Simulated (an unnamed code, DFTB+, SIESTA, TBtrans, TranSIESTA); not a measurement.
# Green-function transport: Ag chain with one bond drawn out by 0.8 Å, part 2 of 5

A study of how the conductance of Ag chain with one bond drawn out by 0.8 Å changes with the level of theory. The current runs along the third cell vector; the first and last atoms are layers of the leads.

SIESTA 5.4.2, TranSIESTA 5.4.2, TBtrans 5.4.2, the unnamed code and DFTB+ 25.1 with libNEGF; PBE, numerical atomic orbitals (DZP), PseudoDojo norm-conserving files converted to PSML; other levels are named step by step (the session's first sound run).

So far. Step 2 (Bulk run of the lead): SIESTA lists orbital radii in bohr. The longest on the lead's atoms, 6.90 bohr, is 3.65 Å, so two such orbitals overlap up to 7.30 Å; the nearest atoms of layers two apart are 10.64 Å apart. The projectors of the pseudopotentials let the Hamiltonian reach a little farther than the overlap. Step 3 (The junction at zero bias, case PBE, DZP): The open region is not held to a fixed charge; it ends 0.020 electron under neutrality, which is small.

## 4. Transmission at zero bias, case PBE, DZP

This step: PBE, numerical atomic orbitals (DZP), PseudoDojo norm-conserving files converted to PSML; open system by non-equilibrium Green functions (TBtrans 5.4.2).

T(E) comes from the Green function of the saved Hamiltonian with both leads attached, energy by energy.

File TBT.fdf:

```
TS.Voltage 0 eV
%block TBT.k
  1 0 0 0.0
  0 1 0 0.0
  0 0 1 0.0
%endblock TBT.k
%block TBT.Contour.line
  from -2.0125 eV to 2.0125 eV
  delta 0.025 eV
  method mid-rule
%endblock TBT.Contour.line
TBT.T.Bulk true
TBT.DOS.Gf true
TBT.T.Eig 3
TBT.Elecs.Eta 0.0001 eV
TBT.DOS.A true
TBT.Current.Orb true
%include DEV.fdf
```

The run is started by

```
> OMP_NUM_THREADS=1 tbtrans TBT.fdf > dzp.tbt0.out
```

Numbers of over 12 decimals in the logs are rounded to 6 here.

The log of the run:

```text
[set-up: chosen lines alone; mixer, timer, moment and ruler lines and repeats of a warning are left out throughout]
                           *  WELCOME TO TBtrans  *
reinit: Reading from file TBT.fdf
reinit: System Label: DEV
tbt: Number of transport k-points = 1
tbt: Electronic temperature (reference)             =  300.0000 K
tbt: No applied bias
tbt:           >> Electrodes <<
tbt: >> Left
tbt:   Chemical shift                               =    0.000000 eV
tbt:   Electronic temperature                       =  300.000000 K
tbt:   Electrode self-energy imaginary Eta          =  0.1000E-03 eV
tbt: >> Right
tbt:   Chemical shift                               =    0.000000 eV
tbt:   Electronic temperature                       =  300.000000 K
tbt:   Electrode self-energy imaginary Eta          =  0.1000E-03 eV
ts:              >> TBtrans contour <<
 Left principal cell is perfect!
 Right principal cell is perfect!
Region (4): [A]-device
  [ 4 -- 7 ]
  [ 1 -- 3 ]
  [ 4 -- 5 ]
  [ 8 -- 10 ]
  [ 6 -- 7 ]
Region (3): [TRI] device region
tbt: Estimated file size of DEV.TBT.nc: 2.423 MB
[...]
Currents (ensure entire Fermi function window):
Left -> Right, V [V] / I [A]:  0.00000     V /  0.00000     A
Left -> Right, V [V] / P [W]:  0.00000     V /  0.00000     W
```

Numbers from this step:

```yaml
transmission_at_the_fermi_level: 0.8241
open_channels_of_the_lead: 0.9997
conductance: 0.8238 G₀
thermopower: -0.8928 μV/K
```

One spin; set to 0 where a lead has no channel. Table of transmission by energy, zero at the Fermi level:

```csv
energy (eV),transmission
-2.000,0.436
-1.800,0.468
-1.725,0.482
-1.600,0.171
-1.400,0
-1.200,0
-1.000,0.165
-0.800,0.462
-0.600,0.648
-0.400,0.746
-0.200,0.797
0.000,0.824
0.200,0.839
0.400,0.849
0.600,0.858
0.800,0.865
1.000,0.874
1.200,0.883
1.400,0.894
1.600,0.906
1.800,0.920
2.000,0.934
```

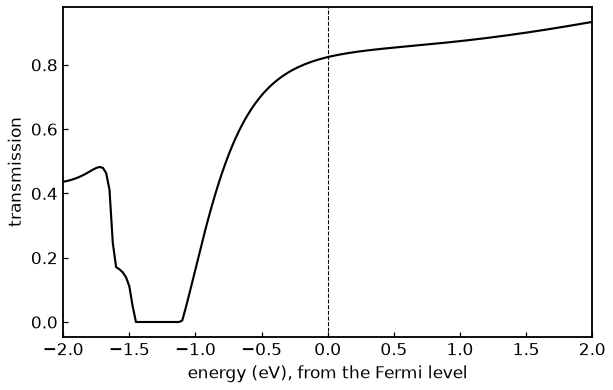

Transmission, plotted against energy.

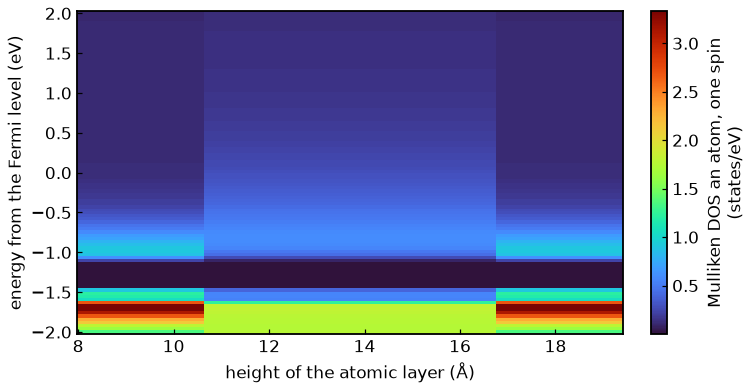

Mulliken DOS an atom, one spin over height of the atomic layer and energy from the Fermi level.

One spin. The open channels of the lead by energy, zero at the Fermi level:

```
energy (eV)  open channels of the lead
     -2.000                       3.00
     -1.500                      0.998
     -1.000                      0.999
     -0.500                      0.999
      0.000                      1.000
      0.500                      1.000
      1.000                      1.000
      1.500                      1.000
      2.000                      1.000
```

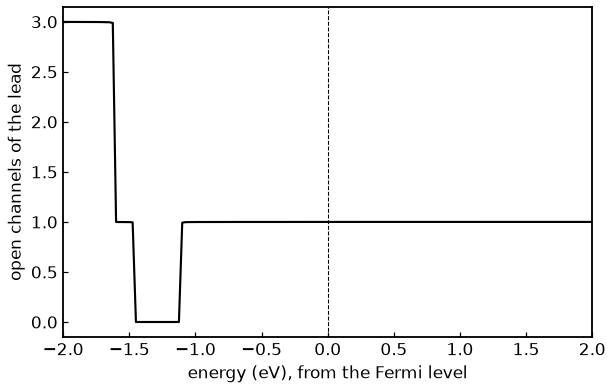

Open channels of the lead, plotted against energy.

The density of states, device has structure finer than the step of the table below, so its rows give means over 0.25 eV, whole bins alone (the curve runs from -2 to 2 eV). Peaks (eV: height): -1.675: 11.0, -0.950: 2.91.

One spin; device region. Density of states, device against energy, zero at the Fermi level; means over each step:

```csv
energy (eV),"density of states, device (states/eV)"
-1.75,9.55
-1.50,2.34
-1.25,5.3e-4
-1.00,2.30
-0.75,2.31
-0.50,1.49
-0.25,1.04
0.00,0.816
0.25,0.693
0.50,0.620
0.75,0.572
1.00,0.537
1.25,0.511
1.50,0.490
1.75,0.473
```

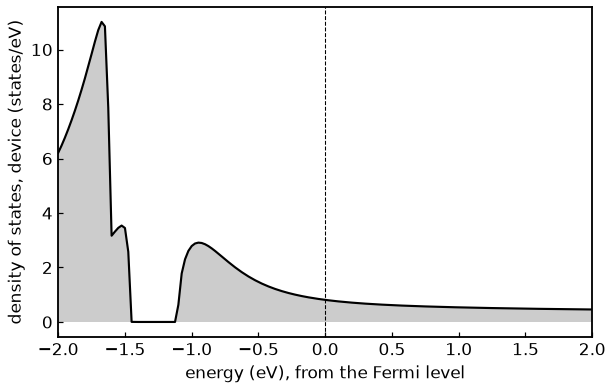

Density of states, device, plotted against energy.

Eigenchannel transmission against energy, zero at the Fermi level:

```csv
energy (eV),channel 1,channel 2,channel 3
-2.0000,0.228,0.104,0.104
-1.7500,0.193,0.143,0.143
-1.5000,0.111,2.8e-10,2.8e-10
-1.2500,1.3e-10,3.0e-12,2.4e-12
-1.0000,0.165,1.5e-12,3.1e-13
-0.7500,0.519,1.2e-12,3.5e-14
-0.5000,0.705,1.2e-12,1.0e-14
-0.2500,0.787,1.1e-12,0
0.0000,0.824,1.1e-12,0
0.2500,0.842,1.1e-12,0
0.5000,0.854,1.0e-12,0
0.7500,0.863,1.0e-12,0
1.0000,0.874,9.9e-13,0
1.2500,0.886,9.6e-13,0
1.5000,0.900,9.3e-13,0
1.7500,0.916,9.0e-13,0
2.0000,0.934,8.7e-13,1.3e-14
```

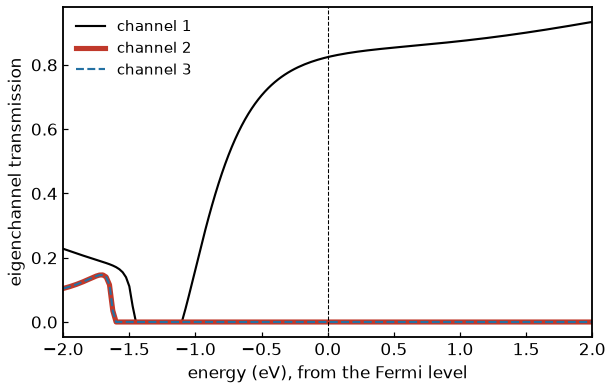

Eigenchannel transmission, plotted against energy.

The conductance is 0.824 G0. At the Fermi level one eigenchannel carries it, with T = 0.82. By hand: With G0 = 2e²/h = 77.48 µS, G = 0.824 × 77.48 µS = 63.8 µS, a resistance of 15.7 kΩ. Mott's formula S = −(π²k²T/3e) d ln T/dE has the factor 7.33 µV/K × eV at 300 K; T(−0.05 eV) = 0.8188 and T(+0.05 eV) = 0.8287 give a slope of 0.120 per eV and S ≈ -0.882 µV/K, against -0.893 from the full integral. The shot noise follows from the channels: F = ΣT(1 − T)/ΣT = 0.145 / 0.824 = 0.18.

## 5. The same cell by plane waves

This step: PBE, plane waves with PAW; transmission by layers (unnamed code).

Plane waves have no basis tied to the atoms, so this run checks the orbital bases from outside. It uses PAW potentials and a periodic cell whose end atoms stand for the leads. Level: PBE, plane waves with PAW; transmission by layers.

File input.yaml:

```yaml
crystal:
  lattice:
    - [9.0, 0.0, 0.0]
    - [0.0, 9.0, 0.0]
    - [0.0, 0.0, 27.4]
  atoms:
    - { symbol: Ag, position: [0.5, 0.5, 0.048540146] }
    - { symbol: Ag, position: [0.5, 0.5, 0.145620438] }
    - { symbol: Ag, position: [0.5, 0.5, 0.2427007299] }
    - { symbol: Ag, position: [0.5, 0.5, 0.3397810219] }
    - { symbol: Ag, position: [0.5, 0.5, 0.4368613139] }
    - { symbol: Ag, position: [0.5, 0.5, 0.5631386861] }
    - { symbol: Ag, position: [0.5, 0.5, 0.6602189781] }
    - { symbol: Ag, position: [0.5, 0.5, 0.7572992701] }
    - { symbol: Ag, position: [0.5, 0.5, 0.854379562] }
    - { symbol: Ag, position: [0.5, 0.5, 0.951459854] }
kpoints:
  mp_grid: { grid: [1, 1, 3] }
hamiltonian:
  xc: pbe
scf:
  occupations: { method: fermi_dirac, width: 0.05 }
output:
  transmission:
    leads: [[0, 1]]
    e_range: [-2.0, 2.0]
    de: 0.05
    kmesh: [1, 1]
    reduced_basis: true
  write_potential: true
  write_density: true
  volumetric_format: npy
```

The run is started by

```
> dft run input.yaml --threads 1 --pin off --max-ram 4096MiB --backend cpu --events-out ev --progress --plain --runs-dir out
```

The log of the run:

```text
Engine: dft, x86_64-unknown-linux-gnu
Pseudopotentials: kind: paw
Pseudopotential: Ag, paw, valence charge 19, recommended cutoff 420 eV (normal), Ag.paw
Functional definition: PBE
  parameter kappa = 0.804
  parameter beta = 0.066725
  exchange = pbe_x(kappa = kappa, mu = beta*pi^2/3)
  correlation = pbe_c(beta = beta)
Crystal: 10 atoms, lattice volume = 2219.400 Å³
Basis set: ecut = 420 eV, 43335 PW (Γ)
Bands: 114, of which v1, the nominal top of the filled ones, is band 95 counted from 1 (94 counted from 0)
Symmetry: 16 space group operations
Space group: P4/mmm (ITA 123), of the structure as read, at distance tolerance 1.3e-4 Å
k-points: 2 of 3
Non-local potential: Ag, projectors of the file, l = 0: 3, l = 1: 2, l = 2: 2, l = 3: 1
PAW form: soft (Blöchl's): semilocal exchange-correlation on the pseudo side does not see the compensation charge
PAW one-centre angular grid: Ag, 590 points (default); XC on 64 Gauss nodes
Initial density: superposition of atomic densities (neutral atoms: chi_scale 0, normalization atom), corrected by the library's trained network
Initial wavefunctions: pseudopotential atomic-orbital guess
Functional: x = pbe(κ = 0.804, μ = 0.219515), c = pbe(β = 0.066725)
SCF iter   1: F=—  HF=-75891.530318 eV  |F-HF|=—  |Δ(HF+E_count)|=         —  Δρ=1.15e-3  dr2=5.26e-2  ethr=1.77e-3  ⟨swp⟩=9.0  Hψ=1023  notcnv=0  defer=1
preconditioner: auto → LDOS  [insulator: Δε(μ)=0.340 eV  Ē_g=6.148 eV  σ=0.050 eV  W_gap=0.94  n_scr=242 (ndim 8)  ℏωp=8.3 eV  f_vac=0.789  D(μ)=1.67/eV (n_scr^D=2)  ε∞_Penn≈2.8  β→1.0]
SCF iter   2: F=—  HF=-75891.571489 eV  |F-HF|=—  |Δ(HF+E_count)|=   4.12e-2  Δρ=1.83e-3  dr2=1.18e-1  ethr=2.77e-5  ⟨swp⟩=3.0  Hψ=468  notcnv=0  defer=16
SCF iter   3: F=—  HF=-75891.545545 eV  |F-HF|=—  |Δ(HF+E_count)|=   2.59e-2  Δρ=4.36e-4  dr2=8.90e-3  ethr=2.77e-5  ⟨swp⟩=2.0  Hψ=403  notcnv=0  defer=16
SCF iter   4: F=—  HF=-75891.543768 eV  |F-HF|=—  |Δ(HF+E_count)|=   1.78e-3  Δρ=1.68e-4  dr2=7.26e-4  ethr=4.69e-6  ⟨swp⟩=2.0  Hψ=322  notcnv=0  defer=16
SCF iter   5: F=—  HF=-75891.543587 eV  |F-HF|=—  |Δ(HF+E_count)|=   1.81e-4  Δρ=2.59e-5  dr2=2.98e-5  ethr=3.82e-7  ⟨swp⟩=2.0  Hψ=322  notcnv=0  defer=16
SCF iter   6: F=—  HF=-75891.544262 eV  |F-HF|=—  |Δ(HF+E_count)|=   6.75e-4  Δρ=8.02e-6  dr2=1.43e-6  ethr=1.57e-8  ⟨swp⟩=2.0  Hψ=338  notcnv=0  defer=16
SCF iter   7: F=—  HF=-75891.544262 eV  |F-HF|=—  |Δ(HF+E_count)|=   5.99e-7  Δρ=3.27e-6  dr2=2.91e-7  ethr=7.54e-10  ⟨swp⟩=2.0  Hψ=387  notcnv=0  defer=16
SCF iter   8: F=-75891.544262 eV  HF=-75891.544262 eV  |F-HF|=3.77e-8  |Δ(HF+E_count)|=   7.10e-8  Δρ=1.55e-6  dr2=6.83e-8  ethr=5.26e-11  ⟨swp⟩=14.0  Hψ=943  notcnv=0
SCF 1 converged in 8 iterations: F = -75891.544262 eV  dr2 = 6.83e-8
  greatest PAW one-centre occupation: 1.000 electrons in one spin orbital (limit 2), on the Ag atom at site 6 (counted from 0), in its partial waves of l = 0
transmission: 35 of 210 steps passed
transmission: 70 of 210 steps passed
[...]
transmission: 210 of 210 steps passed
WARN: The output density's exchange-correlation potential varies sharply where the density is thin. Do not read a vacuum level from v_tot or v_xc, or from such a field of the output density. On a cell that repeats whose density bears no net charge and no dipole along the vacuum's axis use v_es (v_loc + v_h of the components); under efield.dipole_correction with no amplitude use v_es + v_field, which holds any externa [...]
SCF converged after 8 iterations
Free energy (F): -75891.544262 eV
Harris-Foulkes:  -75891.544262 eV  (|F-HF|=3.77e-8)
Internal energy: -75891.523480 eV  (E = F + TS)
E sigma→0 (E₀):  -75891.533871 eV
Entropy (-TS):   -0.020782 eV (-2.078 meV/atom)
Fermi energy:    -3.342246 eV
--- Per-component energies (eV) ---
  E_band       = -5964.180877
  E_kinetic    = 5284.163040
  E_local      = -68055.310288  (includes V_loc(G=0)·N_el)
  E_nonlocal   = 819.212139
  E_hartree    = 31232.697740
  E_xc         = -1826.970069
  E_vxc        = -2317.035614  (∫ρ·V_xc dr)
  E_paw        = -39045.836471  (= ΣΔE_a)
  E_vpaw       = -4160.613630  (= ΣTr[D̂ρ^β])
  E_aug_tail   = 0.003160  (compensation charges beyond the density's cutoff)
  E_ewald      = -4299.482731
  E_smearing   = -0.020782  (= −TS)
  E_closure    = -0.000000  (closes the sum)
  Σ components = -75891.544262   (vs F -75891.544262, Δ=0.00e0)
--- Band table (eV) ---
  k-point 0: bands = [... 91 lower, -4.2948, -4.2118, -3.8146, -3.7024, -2.8867, -2.7076, -1.2956, -1.1348, ... 15 higher]
  k-point 1: bands = [... 91 lower, -4.3355, -4.1366, -3.9574, -3.5074, -3.1776, -2.3474, -1.7966, -0.5779, ... 15 higher]
--- Transmission ---
  basis      : 717 plane waves across, 35 finite elements along
  points     : 1, standing for a mesh of 1 x 1
  energies   : 81 from -2.000000 to 2.000000 eV about the Fermi level, 0.050000 eV apart; the leads are filled to 0.000000 eV, and channels, transmission and decay are at 0.000000 eV
  crystal 0  : Ag1, at the sites [0, 1], period 2.6600 Å, over 26.60 Å; its Hamiltonian steps by up to 5.0 meV
    offset         : up to 0.0000 Å between an atom of the period and one for which it stands
    channels       : 1.000000e0 a spin
    conductance    : none, the energies end too early or step too widely for 300 K: set another output.transmission.e_range or a lower de, or, where they end at an eighth of basis.ecutwfc, a higher one
  junction   : crystal 0 to crystal 0, 0.70 to 25.44 Å
    transmission   : 8.402360e-1 a spin
    error estimate : 1.024664e-5 a spin from the reduction of the transverse basis, at the most 1.459942e-4 at -1.050000 eV
    conductance    : none, the energies end too early or step too widely for 300 K: set another output.transmission.e_range or a lower de, or, where they end at an eighth of basis.ecutwfc, a higher one
```

Wall time 3.8 min (1 thread); peak memory 2 GiB.

This step gave:

```yaml
free_energy: -75891.5443 eV
transmission_at_the_fermi_level: 0.8402
```

One spin. The transmission by energy, zero at the Fermi level:

| energy (eV) | transmission |
| --- | --- |
| -2.000 | 0.224 |
| -1.500 | 0 |
| -1.000 | 0.304 |
| -0.500 | 0.734 |
| 0.000 | 0.840 |
| 0.500 | 0.818 |
| 1.000 | 0.840 |
| 1.500 | 0.887 |
| 2.000 | 0.921 |

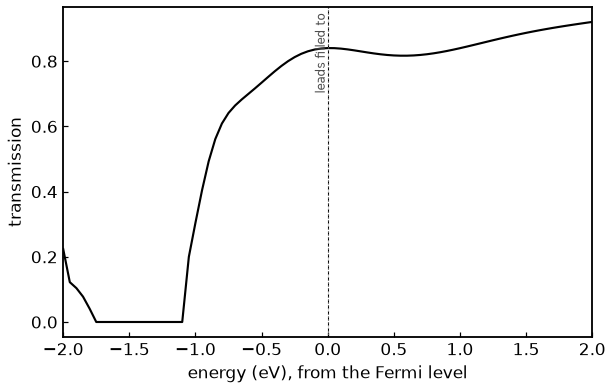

Transmission, plotted against energy.

One spin. Table of open channels of the lead by energy, zero at the Fermi level:

```
energy (eV)  open channels of the lead
     -2.000                          3
     -1.800                          1
     -1.600                          0
     -1.400                          0
     -1.200                          0
     -1.000                          1
     -0.800                          1
     -0.600                          1
     -0.400                          1
     -0.200                          1
      0.000                          1
      0.200                          1
      0.400                          1
      0.600                          1
      0.800                          1
      1.000                          1
      1.200                          1
      1.400                          1
      1.600                          1
      1.800                          1
      2.000                          1
```

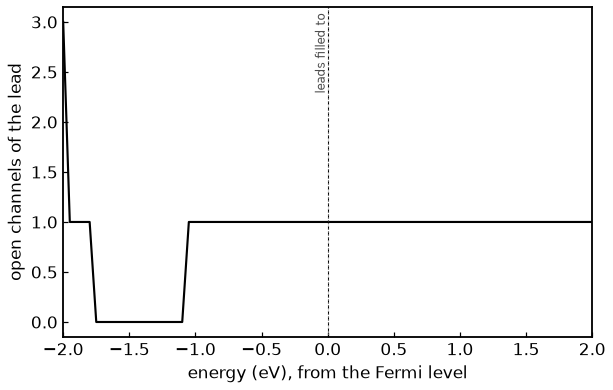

Open channels of the lead, plotted against energy.

The transmission at the Fermi level is 0.840.

The transmission at the Fermi level comes to 0.840.

(Part 2 of 5 ends here.)

[Logs are printed without paths, hosts, clocks, repeated set-up lines and the standing remarks that a program may print on its own settings, such as how far it seeks lower states.]

[Hosts, paths, dates, database ids (printed as entryN), source tags and the programs' standing remarks are cut or masked in the printed files.]

[The hand estimate by Mott's formula is printed only where it lies within 25 % of the full integral.]
